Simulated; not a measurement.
# Bands of 2H-WTe₂ monolayer along high-symmetry lines

2H-WTe₂ monolayer; a = 3.510 Å in the plane. The bands below were taken from a PBE calculation by the program (a plane-wave cutoff of 420 eV and 18 × 18 × 1 k-points). Zero is the top of the valence band.

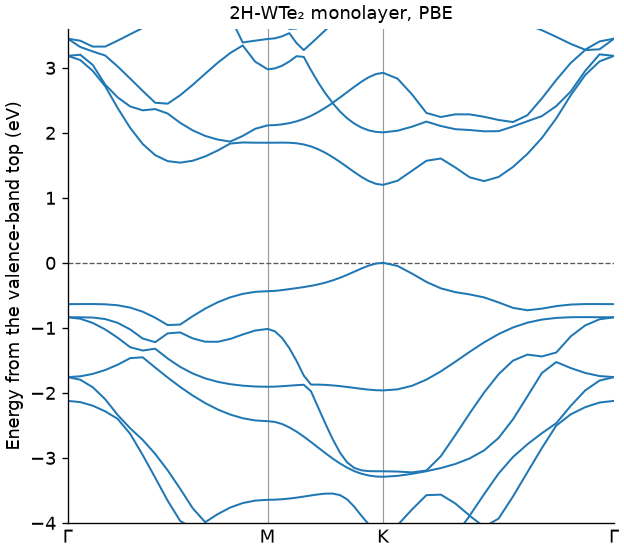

Both band edges lie at K on this path. The gap is 1.20 eV and direct on this path, to within 0.01 eV. PBE as a rule gives too small a gap, so the measured one is probably larger. Spin–orbit coupling is left out.

| point | highest filled (eV) | lowest empty (eV) | difference (eV) |
| --- | --- | --- | --- |
| Γ | −0.64 | 3.18 | 3.82 |
| M | −0.44 | 1.85 | 2.28 |
| K | 0.00 | 1.20 | 1.20 |

Measured cost: 11 s on 2 threads of Intel Xeon 6975P-C (Granite Rapids), shared host (SCF, bands and DOS, PBE-D3(BJ), Te2W, 3 atoms, k-mesh 18×18×1, cutoff 420 eV).
